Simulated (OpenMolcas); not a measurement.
# GaHClO: excited-state calculation (part 1 of 4)

The run: excited-state calculation of GaHClO, multiplicity 2. Method and program: CASSCF/ANO-RCC-VDZP, DKH2, PCM solvent tetrahydrofuran (OpenMolcas 26.06).

The geometry comes from this level: PBE0-D4/def2-TZVP.

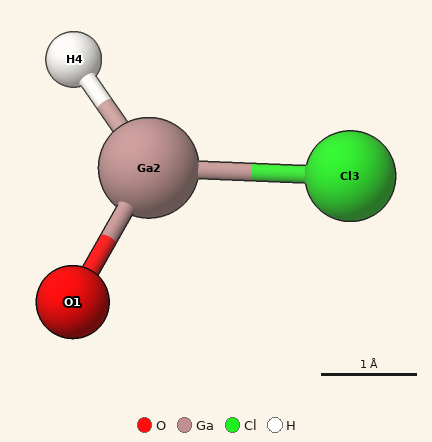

Fig. 1: The structure (ball-and-stick view, seen at a tilt; atoms are numbered from 1 in the order of the input). Sticks mark near contacts. Bond lengths as drawn: Cl–Ga 2.13 Å, Ga–H 1.54 Å and Ga–O 1.80 Å.

Key numbers:

| quantity | value |
| --- | --- |
| outcome | converged |
| total energy | −2478.637629 hartree |
| CASSCF energy | −2478.637629 hartree |
| basis functions | 64 |
| hardware | 1 thread of Intel Xeon @ 2.50GHz (Skylake/Cascade Lake), 160 GiB of memory available, shared host |
| wall time | 32 s |
| peak memory | 0.24 GiB |

Input:
```
>>> EXPORT MOLCAS_PRINT=2

&GATEWAY
 COORD
 4
 angstrom
 O       -1.739800      -0.117700      -0.212200
 Ga       0.030900       0.144300      -0.061200
 Cl       1.050700      -1.557300       0.708800
 H        0.713700       1.470500      -0.455700
 BASIS
 ANO-RCC-VDZP
 GROUP
 NoSym
 RICD
 RF-INPUT
 PCM-Model
 Solvent=tetrahydrofuran
 End of RF-Input

&SEWARD

&RASSCF
 FILEORB
 $CurrDir/step2.RasOrb
 SPIN
 2
 NACTEL
 5 0 0
 INACTIVE
 26
 RAS2
 4
 CIROOT
 2 2 1
 ORBLISTING
 Few
 RFROOT
 1
```

Run as:
```bash
export MOLCAS_MEM=1860
pymolcas step14.input > step14.log
```

Output:
```
--- Start Module: gateway ---

                                              &GATEWAY

                       available to each process: 1.9 GB of memory, 1 thread

++    Symmetry information:
      ---------------------

                    Character Table for C1

                             E
                    a        1  x, y, xy, Rz, z, xz, Ry, yz, Rx, I
--

++    Basis set information:
      ----------------------

      Basis set label: O.ANO-RCC...3S2P1D.

      Electronic valence basis set:
      ------------------
      Associated Effective Charge   8.000000 au
      Associated Actual Charge      8.000000 au
      Nuclear Model: Point charge

      Shell  nPrim  nBasis  Cartesian Spherical Contaminant
         s      14       3        X
         p       9       2        X
         d       4       1                 X

      Basis set label: GA.ANO-RCC...5S4P2D.

      Electronic valence basis set:
      ------------------
      Associated Effective Charge  31.000000 au
      Associated Actual Charge     31.000000 au
      Nuclear Model: Point charge

      Shell  nPrim  nBasis  Cartesian Spherical Contaminant
         s      20       5        X
         p      17       4        X
         d      11       2                 X

      Basis set label: CL.ANO-RCC...4S3P1D.

      Electronic valence basis set:
      ------------------
      Associated Effective Charge  17.000000 au
      Associated Actual Charge     17.000000 au
      Nuclear Model: Point charge

      Shell  nPrim  nBasis  Cartesian Spherical Contaminant
         s      17       4        X
         p      12       3        X
         d       5       1                 X

      Basis set label: H.ANO-RCC...2S1P.

      Electronic valence basis set:
      ------------------
      Associated Effective Charge   1.000000 au
      Associated Actual Charge      1.000000 au
      Nuclear Model: Point charge

      Shell  nPrim  nBasis  Cartesian Spherical Contaminant
         s       8       2        X
         p       4       1        X
--

++    Molecular structure info:
      -------------------------

                    ************************************************
                    **** Cartesian Coordinates / bohr, angstrom ****
                    ************************************************

     Center  Label                x              y              z                     x              y              z
        1      O1              -3.287746      -0.222421      -0.401000             -1.739800      -0.117700      -0.212200
        2      GA2              0.058393       0.272687      -0.115651              0.030900       0.144300      -0.061200
        3      CL3              1.985535      -2.942870       1.339438              1.050700      -1.557300       0.708800
        4      H4               1.348698       2.778842      -0.861148              0.713700       1.470500      -0.455700

                    ***************************************
                    *    InterNuclear Distances / bohr    *
                    ***************************************

               1 O1            2 GA2           3 CL3           4 H4
    1 O1       0.000000
    2 GA2      3.394583        0.000000
    3 CL3      6.183645        4.021315        0.000000
    4 H4       5.542195        2.915727        6.163290        0.000000

                    *******************************************
                    *    InterNuclear Distances / angstrom    *
                    *******************************************

               1 O1            2 GA2           3 CL3           4 H4
    1 O1       0.000000
    2 GA2      1.796336        0.000000
    3 CL3      3.272244        2.127988        0.000000
    4 H4       2.932803        1.542936        3.261472        0.000000
--

            Nuclear Potential Energy            240.93645485 au

--- Stop Module: gateway /rc=_RC_ALL_IS_WELL_ ---
--- Module gateway spent 4 seconds ---

--- Start Module: seward ---

                                              &SEWARD

                       available to each process: 1.9 GB of memory, 1 thread

               SEWARD will generate:
                  Multipole Moment integrals up to order  2
                  Kinetic Energy integrals
                  Nuclear Attraction integrals (point charge)
                  One-Electron Hamiltonian integrals
                  Velocity integrals
                  Relativistic Douglas-Kroll-Hess integrals:
                    - Parametrization         : EXP
                    - DKH order of Hamiltonian: 2
                    - DKH order of Properties : 0
                         - multipole moment operators
                         - electric potential operators
                         - contact operators
                  Reaction Field integrals (PCM)
                  Orbital angular momentum around (  0.1839  -0.7020   0.2613 )
                  Velocity quadrupole around (  0.1839  -0.7020   0.2613 )
                  Atomic mean-field integrals
                  RI decomposed two-electron repulsion integrals stored Cholesky style
                   - acCD auxiliary basis
                   - CD Threshold:   1.00E-04

                   Integrals are discarded if absolute value <: 1.00E-14
                   Integral cutoff threshold is set to       <: 1.00E-16

            Nuclear Potential Energy            240.93645485 au

      Basis set specifications :
      Symmetry species         a
      Basis functions           64

--- Stop Module: seward /rc=_RC_ALL_IS_WELL_ ---
--- Module seward spent 3 seconds ---

--- Start Module: rasscf ---

                                              &RASSCF

                       available to each process: 1.9 GB of memory, 1 thread

      Header of the ONEINT file:
      --------------------------

      OrdInt status: non-squared

      Cartesian coordinates in angstrom:
      -----------------------------------------------------
      No.  Label        X            Y            Z
      -----------------------------------------------------
       1   O1        -1.73980000  -0.11770000  -0.21220000
       2   GA2        0.03090000   0.14430000  -0.06120000
       3   CL3        1.05070000  -1.55730000   0.70880000
       4   H4         0.71370000   1.47050000  -0.45570000
      -----------------------------------------------------
      Nuclear repulsion energy =  240.93645485

++    Wave function specifications:
      -----------------------------

      Number of closed shell electrons          52
      Number of electrons in active shells       5
      Max number of holes in RAS1 space          0
      Max nr of electrons in RAS3 space          0
      Number of inactive orbitals               26
      Number of active orbitals                  4
      Number of secondary orbitals              34
      Spin quantum number                      0.5
      State symmetry                             1
--

++    Orbital specifications:
      -----------------------

      Symmetry species                           1
                                                 a
      Frozen orbitals                            0
      Inactive orbitals                         26
      Active orbitals                            4
      RAS1 orbitals                              0
      RAS2 orbitals                              4
      RAS3 orbitals                              0
      Secondary orbitals                        34
      Deleted orbitals                           0
      Number of basis functions                 64
--

++    CI expansion specifications:
      ----------------------------

      Number of CSFs                            20
      Number of determinants                    24
      Number of root(s) required                 2
      Root chosen for geometry opt.              2
      CI roots used                              1     2
      weights                                0.500 0.500
      highest root included in the CI            2
      max. size of the explicit Hamiltonian     20
--

++    Optimization specifications:
      ----------------------------

      RASSCF algorithm: LK RI/DF
      Maximum number of macro iterations       200
      Maximum number of SX iterations          100
      Threshold for RASSCF energy            1.000E-08
      Threshold for max MO rotation          1.000E-01
      Threshold for max BLB element          1.000E-04
      Level shift parameter                  5.000E-01
      Make Quasi-Newton update

      Polarizable Continuum Model (PCM) activated
      Solvent: tetrahydrofuran
      Version: Dielectric
      Average area for surface element on the cavity boundary: 0.4000 angstrom^2
      Minimum radius for added spheres: 0.2000 angstrom
      Calculation type: equilibrium

      Reaction field from state:            1
--

      The MO-coefficients are taken from the file:
      step2.RasOrb
      Title: RASSCF average (pseudo-natural) orbitals

      Total molecular charge    0.00

      ************************************************************************************************************************
      *                                            Wave function control section                                             *
      ************************************************************************************************************************

                                         RASSCF iterations: Energy and convergence statistics
                                         ----------------------------------------------------

          iter iter root      energy       change     param      element    value   shift minimum  type update hh:mm:ss
 Nr of preliminary CI iterations:   1
      Total energies have been shifted. Add                -2000.00 au
        1   1   12    0  -478.62525552    0.00E+00  -5.20E-03   25  31 1 -1.08E-02*  0.42   0.00    SX    NO    0:00:01
        2   1   11    0  -478.62587686   -6.21E-04*  7.52E-03   25  31 1 -6.42E-03*  0.42   0.00    SX    NO    0:00:00
        3   1   11    0  -478.62604277   -1.66E-04*  5.99E-03   25  31 1 -4.10E-03*  0.42   0.00    SX    NO    0:00:00
        4   1   10    0  -478.62610736   -6.46E-05* -6.74E-03   25  31 1 -2.67E-03*  0.42   0.00    SX    NO    0:00:00
        5   1   10    0  -478.62613379   -2.64E-05* -2.37E-02   25  31 1 -1.74E-03*  0.42   1.77    QN   YES    0:00:00
        6   1    9    0  -478.62615403   -2.02E-05* -1.76E-02   18  60 1 -5.70E-04*  0.42   1.04    QN   YES    0:00:00
        7   1    8    0  -478.62615545   -1.42E-06* -3.25E-02   18  60 1  3.22E-04*  0.42   1.03    QN   YES    0:00:00
        8   1    8    0  -478.62615615   -6.97E-07* -4.30E-01*  18  60 1  3.35E-04*  0.42   2.50    QN   YES    0:00:00
        9   1   11    0  -478.62616351   -7.36E-06*  8.89E-02   26  31 1  1.58E-03*  0.42   1.20    QN   YES    0:00:00
       10   1   10    0  -478.62616281    7.01E-07* -7.43E-02   26  31 1  1.86E-03*  0.42   0.12    SX   YES    0:00:00
       11   1   10    0  -478.62618000   -1.72E-05* -3.92E-01*  26  31 1  1.52E-03*  0.42   2.50    QN   YES    0:00:00
       12   1   10    0  -478.62622577   -4.58E-05* -2.96E-01*  26  31 1  1.10E-03*  0.42   1.59    QN   YES    0:00:00
       13   1    9    0  -478.62624085   -1.51E-05*  1.18E-02   26  31 1  5.89E-04*  0.42   1.04    QN   YES    0:00:00
       14   1    9    0  -478.62624571   -4.87E-06*  2.57E-02   25  31 1 -5.98E-04*  0.42   1.22    QN   YES    0:00:00
       15   1    9    0  -478.62624860   -2.89E-06*  1.77E-02   23  31 1  3.30E-04*  0.42   1.26    QN   YES    0:00:00
       16   1    8    0  -478.62625037   -1.77E-06*  1.07E-02   26  31 1 -3.22E-04*  0.42   1.34    QN   YES    0:00:00
       17   1    8    0  -478.62625100   -6.33E-07* -3.27E-03   26  31 1 -1.99E-04*  0.42   1.24    QN   YES    0:00:00
       18   1    7    0  -478.62625122   -2.14E-07* -2.23E-03   26  31 1 -8.90E-05   0.42   1.37    QN   YES    0:00:00
       19   1    7    0  -478.62625129   -7.14E-08*  2.33E-03   23  31 1 -3.92E-05   0.42   1.19    QN   YES    0:00:00
       20   1    6    0  -478.62625129   -4.97E-09  -1.28E-03   22  31 1 -2.09E-05   0.42   0.48    QN   YES    0:00:00
      Convergence after 20 iterations
       21   1    6    0  -478.62625128    9.42E-09  -1.28E-03   22  31 1 -1.31E-05   0.42   0.48    QN   YES    0:00:00

      ************************************************************************************************************************
                                                      Wave function printout:
                       occupation of active orbitals, and spin coupling of open shells (u,d: Spin up or down)
      ************************************************************************************************************************

      Note: transformation to natural orbitals
      has been made, which may change the order of the CSFs.

      printout of CI-coefficients larger than  0.05 for root  1
      energy=   -2478.637629
      conf/sym  1111     Coeff  Weight
             1  22u0  -0.99530 0.99062
            12  20u2  -0.08888 0.00790

      printout of CI-coefficients larger than  0.05 for root  2
      energy=   -2478.614873
      conf/sym  1111     Coeff  Weight
             3  2u20  -0.99942 0.99884

      Natural orbitals and occupation numbers for root  1
      sym 1:   1.999761   1.983101   1.000236   0.016901

      Natural orbitals and occupation numbers for root  2
      sym 1:   1.999996   1.000346   1.999155   0.000503

      ************************************************************************************************************************
      *                                                    Final results                                                     *
      ************************************************************************************************************************

++    Final optimization conditions:
      ------------------------------

      Average CI energy                           -2478.62625128
      RASSCF energy for state  2                  -2478.61487321
      Super-CI energy                                -0.00000000
      RASSCF energy change                            0.00000001
      Max change in MO coefficients              -1.788E-03
      Max non-diagonal density matrix element    -1.279E-03
      Maximum BLB matrix element                 -1.314E-05
      (orbital pair  22,  31 in symmetry   1)
      Norm of electronic gradient            4.277E-01
--

      Final state energy(ies):
      ------------------------

::    RASSCF root number  1 Total energy:  -2478.63762935
::    RASSCF root number  2 Total energy:  -2478.61487321

++    Molecular orbitals:
      -------------------

      Pseudonatural active orbitals and approximate occupation numbers

      Molecular orbitals for symmetry species 1: a

      Orbital                 1         2         3         4         5         6         7         8         9        10
      Energy          -383.7196 -105.1937  -49.3360  -42.8000  -42.7968  -42.7957  -20.6068  -10.6163   -8.0187   -8.0163
      Occ. No.           2.0000    2.0000    2.0000    2.0000    2.0000    2.0000    2.0000    2.0000    2.0000    2.0000
```
